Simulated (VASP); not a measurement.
Geometry relaxation of Sn₃P₂ (part 1 of 5)

The run: geometry relaxation of Sn₃P₂ (P-3m1, 5 atoms in the cell). Method and program: Kohn-Sham DFT of a periodic cell, PBE, VASP PAW PBE potentials, recommended, no spin polarisation (VASP 6.6.1).

The structure was built on a prototype by a generator; it need not be a known phase. The run did not end well.

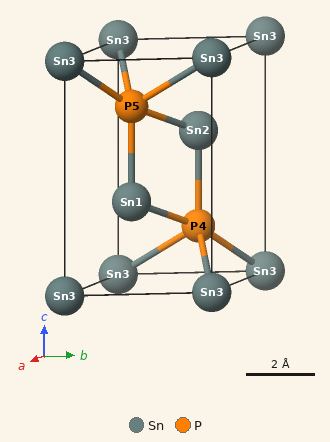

Figure 1. The structure as given in the input (ball-and-stick view of the cell of the calculation, seen slightly off an axis; atoms are numbered from 1 in the order of the input). Near neighbours in the crystal (not all of them lie inside the picture): Sn has 4 P at 2.73 to 2.86 Å; Sn has 6 P at 3.01 Å; P has 7 Sn at 2.73 to 3.01 Å.

### INCAR
```
SYSTEM = Sn3P2
ALGO     = Fast           ! electronic algorithm
EDIFF    = 1E-4           ! SCF threshold, eV
EDIFFG   = -0.08          ! ionic threshold
ENCUT    = 520            ! plane-wave cutoff, eV
GGA      = PE             ! functional
IBRION   = 2              ! ionic algorithm
ISIF     = 3              ! what is computed and relaxed
ISMEAR   = 0              ! smearing method
LASPH    = .True.         ! aspherical terms in the spheres
LCHARG   = .False.        ! write CHGCAR
LREAL    = .False.        ! projectors in reciprocal space
LWAVE    = .False.        ! write WAVECAR
NELM     = 60             ! most SCF steps
NSW      = 24             ! ionic steps
PREC     = Normal         ! precision mode
SIGMA    = 0.15           ! smearing width, eV
```

### KPOINTS
```
k-points
0
Gamma
  4 4 2
  0 0 0
```

### POSCAR
```
Sn3P2
1.0
    4.4100000000      0.0000000000      0.0000000000
   -2.2050000000      3.8191720300      0.0000000000
    0.0000000000      0.0000000000      7.0400000000
Sn P
3 2
Direct
    0.6666666700      0.3333333300      0.3660000000
    0.3333333300      0.6666666700      0.6340000000
    0.0000000000      0.0000000000      0.0000000000
    0.3333333300      0.6666666700      0.2280000000
    0.6666666700      0.3333333300      0.7720000000
```

Launched with:
```bash
cat potpaw_PBE.64/Sn_d/POTCAR potpaw_PBE.64/P/POTCAR > POTCAR
mpirun -np 1 vasp_std > vasp.out
```

### OSZICAR
```
N       E                     dE             d eps       ncg     rms          rms(c)
DAV:   1     0.493950435632E+03    0.49395E+03   -0.25876E+04   503   0.237E+03
DAV:   2     0.457488322743E+02   -0.44820E+03   -0.44131E+03   496   0.575E+02
DAV:   3    -0.181276363834E+02   -0.63876E+02   -0.63218E+02   603   0.190E+02
DAV:   4    -0.212940941467E+02   -0.31665E+01   -0.31394E+01   573   0.431E+01
DAV:   5    -0.214071032095E+02   -0.11301E+00   -0.11290E+00   727   0.832E+00    0.614E+00
RMM:   6    -0.209525870304E+02    0.45452E+00   -0.98582E-01   547   0.448E+00    0.348E+00
RMM:   7    -0.209526127510E+02   -0.25721E-04   -0.40806E-01   566   0.200E+00    0.149E+00
RMM:   8    -0.209458021780E+02    0.68106E-02   -0.64011E-02   559   0.177E+00    0.198E-01
RMM:   9    -0.209447485475E+02    0.10536E-02   -0.20451E-02   606   0.811E-01    0.129E-01
RMM:  10    -0.209450801027E+02   -0.33156E-03   -0.34666E-03   648   0.362E-01    0.108E-01
RMM:  11    -0.209450437808E+02    0.36322E-04   -0.48686E-04   443   0.175E-01
   1 F= -.20945044E+02 E0= -.20923233E+02  d E =-.209450E+02
       N       E                     dE             d eps       ncg     rms          rms(c)
DAV:   1    -0.290764066535E+02   -0.81313E+01   -0.23473E+02   636   0.229E+02    0.157E+01
RMM:   2    -0.226319791773E+02    0.64444E+01   -0.11949E+01   579   0.417E+01    0.735E+00
RMM:   3    -0.210944570383E+02    0.15375E+01   -0.87990E+00   561   0.328E+01    0.930E-01
RMM:   4    -0.211583612612E+02   -0.63904E-01   -0.16749E+00   670   0.902E+00    0.938E-01
RMM:   5    -0.211754087974E+02   -0.17048E-01   -0.24667E-01   711   0.388E+00    0.993E-01
RMM:   6    -0.211768317498E+02   -0.14230E-02   -0.27068E-02   683   0.143E+00    0.670E-01
RMM:   7    -0.211718401683E+02    0.49916E-02   -0.97233E-03   573   0.699E-01    0.386E-01
RMM:   8    -0.211715062049E+02    0.33396E-03   -0.34475E-03   662   0.495E-01    0.131E-01
RMM:   9    -0.211714685362E+02    0.37669E-04   -0.66323E-04   415   0.220E-01
   2 F= -.21171469E+02 E0= -.21152892E+02  d E =-.226425E+00
       N       E                     dE             d eps       ncg     rms          rms(c)
DAV:   1    -0.215994268274E+02   -0.42792E+00   -0.98962E+00   635   0.378E+01    0.363E+00
RMM:   2    -0.212586166522E+02    0.34081E+00   -0.66142E-01   554   0.878E+00    0.159E+00
RMM:   3    -0.211855400012E+02    0.73077E-01   -0.30434E-01   557   0.550E+00    0.266E-01
RMM:   4    -0.211872319585E+02   -0.16920E-02   -0.54375E-02   667   0.157E+00    0.204E-01
RMM:   5    -0.211880215937E+02   -0.78964E-03   -0.96149E-03   723   0.668E-01    0.206E-01
RMM:   6    -0.211880253415E+02   -0.37478E-05   -0.84317E-04   503   0.245E-01
   3 F= -.21188025E+02 E0= -.21169275E+02  d E =-.242982E+00
       N       E                     dE             d eps       ncg     rms          rms(c)
DAV:   1    -0.211899807173E+02   -0.19591E-02   -0.53820E-02   657   0.289E+00    0.253E-01
RMM:   2    -0.211883174830E+02    0.16632E-02   -0.32170E-03   563   0.643E-01    0.113E-01
RMM:   3    -0.211879472877E+02    0.37020E-03   -0.16662E-03   554   0.428E-01    0.180E-02
RMM:   4    -0.211879386604E+02    0.86273E-05   -0.25366E-04   337   0.112E-01
   4 F= -.21187939E+02 E0= -.21169190E+02  d E =-.242895E+00
       N       E                     dE             d eps       ncg     rms          rms(c)
DAV:   1    -0.211977839814E+02   -0.98367E-02   -0.36504E+00   559   0.973E+00    0.503E-01
RMM:   2    -0.212028201341E+02   -0.50362E-02   -0.81791E-02   566   0.264E+00    0.277E-01
RMM:   3    -0.212046592155E+02   -0.18391E-02   -0.42479E-02   639   0.149E+00    0.146E-01
RMM:   4    -0.212050923543E+02   -0.43314E-03   -0.48645E-03   736   0.481E-01    0.146E-01
RMM:   5    -0.212051464811E+02   -0.54127E-04   -0.37515E-04   385   0.172E-01
   5 F= -.21205146E+02 E0= -.21186084E+02  d E =-.172078E-01
       N       E                     dE             d eps       ncg     rms          rms(c)
DAV:   1    -0.211656020016E+02    0.39490E-01   -0.33351E+01   552   0.300E+01    0.165E+00
RMM:   2    -0.212179047265E+02   -0.52303E-01   -0.84417E-01   565   0.879E+00    0.814E-01
RMM:   3    -0.212406125153E+02   -0.22708E-01   -0.39964E-01   662   0.449E+00    0.457E-01
RMM:   4    -0.212450699808E+02   -0.44575E-02   -0.43946E-02   716   0.142E+00    0.474E-01
RMM:   5    -0.212455901096E+02   -0.52013E-03   -0.57592E-03   677   0.526E-01    0.617E-01
RMM:   6    -0.212452524914E+02    0.33762E-03   -0.11408E-03   536   0.250E-01    0.130E-01
RMM:   7    -0.212452905726E+02   -0.38081E-04   -0.39680E-04   413   0.142E-01
   6 F= -.21245291E+02 E0= -.21226739E+02  d E =-.573519E-01
       N       E                     dE             d eps       ncg     rms          rms(c)
DAV:   1    -0.208260657401E+02    0.41919E+00   -0.14270E+02   568   0.695E+01    0.334E+00
RMM:   2    -0.211412613980E+02   -0.31520E+00   -0.44602E+00   562   0.184E+01    0.156E+00
RMM:   3    -0.212329546699E+02   -0.91693E-01   -0.15424E+00   619   0.933E+00    0.102E+00
RMM:   4    -0.212572284162E+02   -0.24274E-01   -0.25341E-01   725   0.382E+00    0.102E+00
RMM:   5    -0.212597887356E+02   -0.25603E-02   -0.30381E-02   714   0.124E+00    0.805E-01
RMM:   6    -0.212575675250E+02    0.22212E-02   -0.74075E-03   570   0.754E-01    0.812E-01
RMM:   7    -0.212575616915E+02    0.58335E-05   -0.29257E-03   645   0.432E-01    0.225E-01
RMM:   8    -0.212575478854E+02    0.13806E-04   -0.56397E-04   464   0.192E-01
   7 F= -.21257548E+02 E0= -.21238095E+02  d E =-.696092E-01
       N       E                     dE             d eps       ncg     rms          rms(c)
DAV:   1    -0.212000261993E+02    0.57535E-01   -0.29430E+01   572   0.316E+01    0.146E+00
RMM:   2    -0.212468853001E+02   -0.46859E-01   -0.74012E-01   567   0.717E+00    0.775E-01
RMM:   3    -0.212580769810E+02   -0.11192E-01   -0.29719E-01   628   0.462E+00    0.394E-01
RMM:   4    -0.212643746065E+02   -0.62976E-02   -0.70629E-02   733   0.180E+00    0.445E-01
RMM:   5    -0.212647591534E+02   -0.38455E-03   -0.38500E-03   653   0.468E-01    0.512E-01
RMM:   6    -0.212643512269E+02    0.40793E-03   -0.15067E-03   567   0.353E-01    0.134E-01
RMM:   7    -0.212643868509E+02   -0.35624E-04   -0.68363E-04   472   0.197E-01
   8 F= -.21264387E+02 E0= -.21245818E+02  d E =-.764482E-01
       N       E                     dE             d eps       ncg     rms          rms(c)
DAV:   1    -0.212887073895E+02   -0.24356E-01   -0.28783E+00   526   0.989E+00    0.901E-01
RMM:   2    -0.212851384740E+02    0.35689E-02   -0.10531E-01   565   0.304E+00    0.489E-01
RMM:   3    -0.212818143629E+02    0.33241E-02   -0.41431E-02   654   0.158E+00    0.153E-01
RMM:   4    -0.212823149134E+02   -0.50055E-03   -0.70693E-03   750   0.596E-01    0.137E-01
RMM:   5    -0.212823135564E+02    0.13569E-05   -0.62486E-04   453   0.201E-01
   9 F= -.21282314E+02 E0= -.21261610E+02  d E =-.179267E-01
       N       E                     dE             d eps       ncg     rms          rms(c)
DAV:   1    -0.214271015429E+02   -0.14479E+00   -0.27051E+01   581   0.316E+01    0.243E+00
RMM:   2    -0.213916027027E+02    0.35499E-01   -0.89293E-01   562   0.893E+00    0.133E+00
RMM:   3    -0.213623594696E+02    0.29243E-01   -0.31488E-01   639   0.436E+00    0.449E-01
RMM:   4    -0.213653642149E+02   -0.30047E-02   -0.53043E-02   716   0.168E+00    0.322E-01
RMM:   5    -0.213655689671E+02   -0.20475E-03   -0.62076E-03   672   0.560E-01    0.104E-01
RMM:   6    -0.213655918119E+02   -0.22845E-04   -0.12391E-03   522   0.223E-01    0.380E-02
RMM:   7    -0.213656073801E+02   -0.15568E-04   -0.17535E-04   326   0.103E-01
  10 F= -.21365607E+02 E0= -.21344669E+02  d E =-.101221E+00
       N       E                     dE             d eps       ncg     rms          rms(c)
DAV:   1    -0.217618998688E+02   -0.39631E+00   -0.11446E+02   612   0.712E+01    0.471E+00
RMM:   2    -0.216655605312E+02    0.96339E-01   -0.38694E+00   559   0.196E+01    0.253E+00
RMM:   3    -0.215570805440E+02    0.10848E+00   -0.11144E+00   603   0.831E+00    0.840E-01
RMM:   4    -0.215681002231E+02   -0.11020E-01   -0.22861E-01   712   0.348E+00    0.560E-01
RMM:   5    -0.215684269527E+02   -0.32673E-03   -0.23449E-02   668   0.107E+00    0.195E-01
RMM:   6    -0.215685567251E+02   -0.12977E-03   -0.42829E-03   629   0.417E-01    0.895E-02
RMM:   7    -0.215686072594E+02   -0.50534E-04   -0.59985E-04   459   0.151E-01
  11 F= -.21568607E+02 E0= -.21553532E+02  d E =-.304220E+00
       N       E                     dE             d eps       ncg     rms          rms(c)
DAV:   1    -0.209436372344E+02    0.62492E+00   -0.53606E+02   548   0.187E+02    0.926E+00
RMM:   2    -0.219135587737E+02   -0.96992E+00   -0.26364E+01   550   0.469E+01    0.484E+00
RMM:   3    -0.216777801528E+02    0.23578E+00   -0.53419E+00   591   0.200E+01    0.176E+00
RMM:   4    -0.217648698454E+02   -0.87090E-01   -0.16502E+00   658   0.897E+00    0.126E+00
RMM:   5    -0.217790878522E+02   -0.14218E-01   -0.18788E-01   701   0.302E+00    0.916E-01
RMM:   6    -0.217809173046E+02   -0.18295E-02   -0.25411E-02   656   0.102E+00    0.159E-01
RMM:   7    -0.217803961695E+02    0.52114E-03   -0.49571E-03   586   0.502E-01    0.106E-01
RMM:   8    -0.217805072115E+02   -0.11104E-03   -0.13422E-03   561   0.243E-01    0.304E-02
RMM:   9    -0.217805132298E+02   -0.60182E-05   -0.24256E-04   353   0.123E-01
  12 F= -.21780513E+02 E0= -.21776168E+02  d E =-.516126E+00
       N       E                     dE             d eps       ncg     rms          rms(c)
DAV:   1    -0.217887984826E+02   -0.82913E-02   -0.70804E+00   604   0.147E+01    0.119E+00
RMM:   2    -0.217826575767E+02    0.61409E-02   -0.23966E-01   558   0.438E+00    0.649E-01
RMM:   3    -0.217780474613E+02    0.46101E-02   -0.10553E-01   638   0.224E+00    0.280E-01
RMM:   4    -0.217790443482E+02   -0.99689E-03   -0.14070E-02   705   0.871E-01    0.210E-01
RMM:   5    -0.217790880648E+02   -0.43717E-04   -0.28151E-03   545   0.349E-01    0.400E-02
RMM:   6    -0.217790506989E+02    0.37366E-04   -0.57755E-04   434   0.163E-01
  13 F= -.21779051E+02 E0= -.21774768E+02  d E =-.514664E+00
       N       E                     dE             d eps       ncg     rms          rms(c)
DAV:   1    -0.217895346276E+02   -0.10447E-01   -0.36707E-01   637   0.378E+00    0.362E-01
RMM:   2    -0.217868362256E+02    0.26984E-02   -0.11783E-02   550   0.105E+00    0.201E-01
RMM:   3    -0.217856642719E+02    0.11720E-02   -0.45700E-03   569   0.521E-01    0.489E-02
RMM:   4    -0.217857573336E+02   -0.93062E-04   -0.16224E-03   620   0.308E-01    0.372E-02
RMM:   5    -0.217857657606E+02   -0.84270E-05   -0.17995E-04   344   0.107E-01
  14 F= -.21785766E+02 E0= -.21781452E+02  d E =-.671506E-02
       N       E                     dE             d eps       ncg     rms          rms(c)
DAV:   1    -0.218373426619E+02   -0.51585E-01   -0.33096E+00   574   0.115E+01    0.108E+00
RMM:   2    -0.218136056910E+02    0.23737E-01   -0.10673E-01   547   0.317E+00    0.602E-01
RMM:   3    -0.218028819120E+02    0.10724E-01   -0.39226E-02   575   0.157E+00    0.143E-01
RMM:   4    -0.218037481366E+02   -0.86622E-03   -0.13887E-02   691   0.880E-01    0.112E-01
RMM:   5    -0.218038323449E+02   -0.84208E-04   -0.16461E-03   581   0.268E-01    0.901E-02
RMM:   6    -0.218038125868E+02    0.19758E-04   -0.30507E-04   389   0.122E-01
  15 F= -.21803813E+02 E0= -.21799290E+02  d E =-.247619E-01
       N       E                     dE             d eps       ncg     rms          rms(c)
DAV:   1    -0.219616624860E+02   -0.15783E+00   -0.13358E+01   560   0.236E+01    0.214E+00
RMM:   2    -0.218704105992E+02    0.91252E-01   -0.42768E-01   549   0.645E+00    0.118E+00
RMM:   3    -0.218288322322E+02    0.41578E-01   -0.15456E-01   575   0.316E+00    0.286E-01
RMM:   4    -0.218321351316E+02   -0.33029E-02   -0.52912E-02   687   0.170E+00    0.214E-01
RMM:   5    -0.218324193805E+02   -0.28425E-03   -0.63565E-03   674   0.529E-01    0.162E-01
RMM:   6    -0.218323524791E+02    0.66901E-04   -0.94373E-04   481   0.205E-01
  16 F= -.21832352E+02 E0= -.21826849E+02  d E =-.533018E-01
       N       E                     dE             d eps       ncg     rms          rms(c)
DAV:   1    -0.223444478163E+02   -0.51203E+00   -0.54697E+01   575   0.497E+01    0.418E+00
RMM:   2    -0.220135472351E+02    0.33090E+00   -0.17502E+00   550   0.134E+01    0.229E+00
RMM:   3    -0.218555698926E+02    0.15798E+00   -0.60258E-01   581   0.629E+00    0.577E-01
RMM:   4    -0.218668837605E+02   -0.11314E-01   -0.18997E-01   685   0.308E+00    0.389E-01
RMM:   5    -0.218672280270E+02   -0.34427E-03   -0.21604E-02   662   0.100E+00    0.232E-01
RMM:   6    -0.218673104503E+02   -0.82423E-04   -0.32032E-03   624   0.356E-01    0.937E-02
RMM:   7    -0.218673683510E+02   -0.57901E-04   -0.53085E-04   449   0.144E-01
  17 F= -.21867368E+02 E0= -.21859740E+02  d E =-.883177E-01
       N       E                     dE             d eps       ncg     rms          rms(c)
DAV:   1    -0.233250356019E+02   -0.14577E+01   -0.23121E+02   582   0.113E+02    0.811E+00
RMM:   2    -0.224151269623E+02    0.90991E+00   -0.85395E+00   544   0.302E+01    0.435E+00
RMM:   3    -0.218519279644E+02    0.56320E+00   -0.22542E+00   575   0.124E+01    0.127E+00
RMM:   4    -0.218805419712E+02   -0.28614E-01   -0.73898E-01   649   0.601E+00    0.774E-01
RMM:   5    -0.218859480835E+02   -0.54061E-02   -0.98936E-02   673   0.229E+00    0.347E-01
RMM:   6    -0.218872092506E+02   -0.12612E-02   -0.15598E-02   705   0.724E-01    0.178E-01
RMM:   7    -0.218875106974E+02   -0.30145E-03   -0.19890E-03   556   0.254E-01    0.519E-02
RMM:   8    -0.218875604455E+02   -0.49748E-04   -0.36139E-04   404   0.127E-01
  18 F= -.21887560E+02 E0= -.21882136E+02  d E =-.108510E+00
       N       E                     dE             d eps       ncg     rms          rms(c)
DAV:   1    -0.220691661492E+02   -0.18166E+00   -0.10827E+03   510   0.299E+02    0.166E+01
RMM:   2    -0.227590343264E+02   -0.68987E+00   -0.58288E+01   546   0.726E+01    0.815E+00
RMM:   3    -0.217721907730E+02    0.98684E+00   -0.12667E+01   582   0.304E+01    0.405E+00
RMM:   4    -0.215803040232E+02    0.19189E+00   -0.35518E+00   588   0.138E+01    0.190E+00
RMM:   5    -0.216441724923E+02   -0.63868E-01   -0.86186E-01   677   0.670E+00    0.604E-01
RMM:   6    -0.216615973604E+02   -0.17425E-01   -0.12391E-01   734   0.233E+00    0.365E-01
RMM:   7    -0.216654897457E+02   -0.38924E-02   -0.10117E-02   621   0.632E-01    0.139E-01
RMM:   8    -0.216659287974E+02   -0.43905E-03   -0.29307E-03   589   0.272E-01    0.464E-02
RMM:   9    -0.216661883292E+02   -0.25953E-03   -0.51414E-04   396   0.131E-01    0.338E-02
RMM:  10    -0.216662297041E+02   -0.41375E-04   -0.15382E-04   330   0.785E-02
  19 F= -.21666230E+02 E0= -.21659358E+02  d E =0.112821E+00
       N       E                     dE             d eps       ncg     rms          rms(c)
DAV:   1    -0.244579651348E+02   -0.27918E+01   -0.42675E+02   659   0.141E+02    0.117E+01
RMM:   2    -0.226924906732E+02    0.17655E+01   -0.14687E+01   551   0.299E+01    0.631E+00
RMM:   3    -0.217661016782E+02    0.92639E+00   -0.45144E+00   573   0.142E+01    0.253E+00
RMM:   4    -0.218246771529E+02   -0.58575E-01   -0.15656E+00   683   0.875E+00    0.152E+00
RMM:   5    -0.218396242811E+02   -0.14947E-01   -0.16854E-01   714   0.270E+00    0.983E-01
RMM:   6    -0.218418248633E+02   -0.22006E-02   -0.34447E-02   652   0.933E-01    0.380E-01
RMM:   7    -0.218414421233E+02    0.38274E-03   -0.50046E-03   597   0.456E-01    0.539E-02
RMM:   8    -0.218414560267E+02   -0.13903E-04   -0.19854E-03   554   0.241E-01    0.504E-02
RMM:   9    -0.218414876620E+02   -0.31635E-04   -0.41389E-04   407   0.128E-01
  20 F= -.21841488E+02 E0= -.21833988E+02  d E =-.624370E-01
       N       E                     dE             d eps       ncg     rms          rms(c)
DAV:   1    -0.225720875261E+02   -0.73063E+00   -0.22578E+01   600   0.490E+01    0.440E+00
RMM:   2    -0.220756676252E+02    0.49642E+00   -0.13265E+00   560   0.127E+01    0.213E+00
```

Time and hardware: the PBE cell relaxation behind this (5 atoms in its input) lasted 3.1 min of wall time on one MPI rank of AMD EPYC 9R14 (Zen 4). The host was shared with other jobs.
